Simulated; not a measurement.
# 1T-ZrSe2 4 layers, AA: dipole of the cell against applied field, fitted and tested on a withheld row

System: 1T-ZrSe2 4 layers, AA, 8 Se and 4 Zr in the cell. Cell as run: a = 3.740, b = 3.740, c = 39.327 Å, angles 90.0, 90.0, 120.0°, 12 atoms. From the study “4-layer 1T-ZrSe2 (AA) in a perpendicular field”.

Method: plane-wave DFT, PBE-D3(BJ), built-in PAW; response to a field along the normal, atoms held. The program's warnings: xc potential rough in thin density. Semilocal functionals give gaps that are too small, and excitons are not included. The field series itself is without spin-orbit coupling.

Results; the value marked ? is withheld:

```csv
applied field (V/Å),dipole of the cell (e·Å)
-0.25,-0.3753
-0.03,-0.0438
0,0.0000
0.03,0.0438
0.15,?
0.25,0.3753
```

**Question.** Choose a law, fit it, and give the withheld dipole of the cell (applied field = 0.15 V/Å).

**Law.** In a weak field the induced dipole is proportional to the field, so the points should lie on a straight line whose intercept is the permanent dipole. In symbols, p = c0 + c1 F, with dipole of the cell in e·Å.

**Fit.** Least squares on 5 rows: the means are 0 for F and 0 for the value; the sums about the means are Sxx = 0.1268 and Sxy = 0.190278. So c1 = Sxy/Sxx = 1.50062 and c0 = 0 − c1 × 0 = 0.

```csv
applied field (V/Å),computed,fit,computed − fit
-0.25,-0.3753,-0.37516,-0.00015
-0.03,-0.0438,-0.04502,0.00122
0,0.0000,0.00000,0.00000
0.03,0.0438,0.04502,-0.00122
0.25,0.3753,0.37516,0.00015
```

The slope, 1.5 e Å²/V, is the response of the cell; times 14.40 eV Å it is a polarisability volume α of 21.6 Å³. Over the cell's area of 12.11 Å², 4πα/A = 22.4 Å, which in a slab model is d (1 − 1/ε).

**Prediction.** At applied field = 0.15 V/Å the law predicts 0.22509 e·Å. The computed value is 0.2225 e·Å, 0.00259 below the prediction (1.2 % of it). The row lies between fitted rows, so this is an interpolation. The miss is 3.3 times the rms residual of the fit, 0.00078.

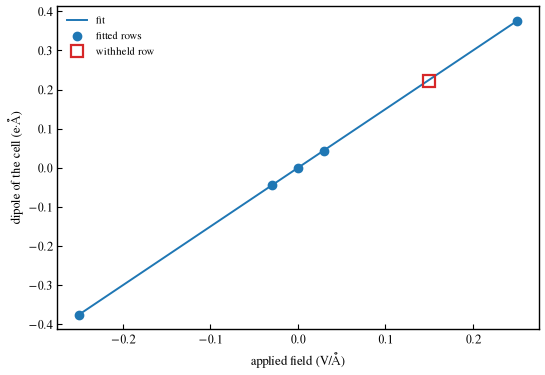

The rows, the fitted law and the withheld row.

Measured cost of this study's runs, whether or not they are used above (PBE-D3(BJ), ZrSe2, 12 atoms, k-mesh 12×12×1, cutoff 420 eV), all on 4 threads of Intel Xeon Platinum 8375C at 2.90GHz (Ice Lake), shared host:

| run | runs | wall time |
| --- | --- | --- |
| SCF, bands and DOS | 2 | 70 to 77 s each |
| SCF and bands | 4 | 51 to 53 s each |

[Logs are printed without paths, hosts, clocks, repeated set-up lines and the standing remarks that a program may print on its own settings, such as how far it seeks lower states.]

[Hosts, paths, dates, database ids (printed as entryN), source tags and the programs' standing remarks are cut or masked in the printed files.]

[Maps of the electrostatic potential energy from the program leave out the sawtooth potential of an applied field or a dipole correction, so their vacuum need not be flat; planar profiles and work functions include it.]
